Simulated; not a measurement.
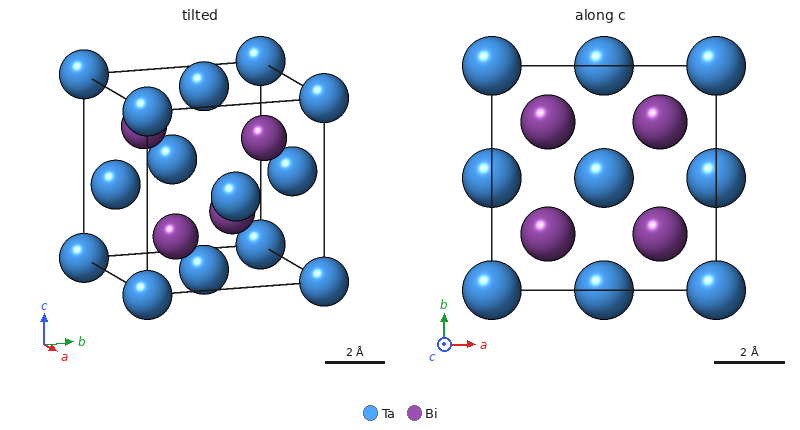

Spheres-only representation of a periodic structure, projected slightly off an axis and along the c axis. The frame is the conventional unit cell; atoms at its boundary are shown with their periodic copies.

TaBi, zinc blende (sphalerite type), space group F-43m (No. 216), a = 6.461 Å, b = 6.461 Å, c = 6.461 Å, α = 90.00°, β = 90.00°, γ = 90.00°. The structure was taken from a structure type filled with these elements by a generator (whether the compound takes this form wasn't checked). The cell was then set to another volume. It was run through an electronic-structure code as a DFT input.

This one geometry was computed with an electronic-structure code (DFT, plane waves, PAW) at five levels of theory: PBE, PBEsol, LDA, r2SCAN and PBE with spin-orbit coupling.

Question: Which level gives the highest pressure at this volume, and what does that say about its equilibrium volume?

Answer: Highest: PBE (0.0 GPa) and PBE with spin-orbit coupling (0.2 GPa), which points to the largest equilibrium volume. Lowest, with the smallest volume: LDA (-4.3 GPa). Levels within 0.5 GPa of each other can't be told apart.

Question: How does the band gap change with the level of theory?

Answer: All levels give a metal.

Question: Collect the results in a table.

Answer:
| level | cutoff (eV) | k-mesh of the run's cell | gap (eV) | pressure (GPa) |
| --- | --- | --- | --- | --- |
| PBE | 420 | 10×10×10 | metal | 0.0 |
| PBEsol | 420 | 10×10×10 | metal | -2.7 |
| LDA | 420 | 10×10×10 | metal | -4.3 |
| r2SCAN | 500 | 10×10×10 | metal | -1.5 |
| PBE with spin-orbit coupling | 420 | 10×10×10 | metal | 0.2 |

Gaps are taken on the k-mesh, the band path or extra points of each run.

Wall time of the runs with 2 atoms in the input: PBE single point, 2.4 s; LDA single point, 3.3 s; PBEsol single point, 3.3 s; r2SCAN single point, 9.2 s; PBE single point with spin-orbit coupling, 20 s. They ran on 2 threads of Arm Neoverse V2. Launch command: `dft run input.yaml --threads 2 --pin off --max-ram 2662MiB --backend cpu --events-out ev --progress --plain --runs-dir out`. The times give a sense of scale, and aren't a controlled comparison. The hosts were shared, and the program was a development build.
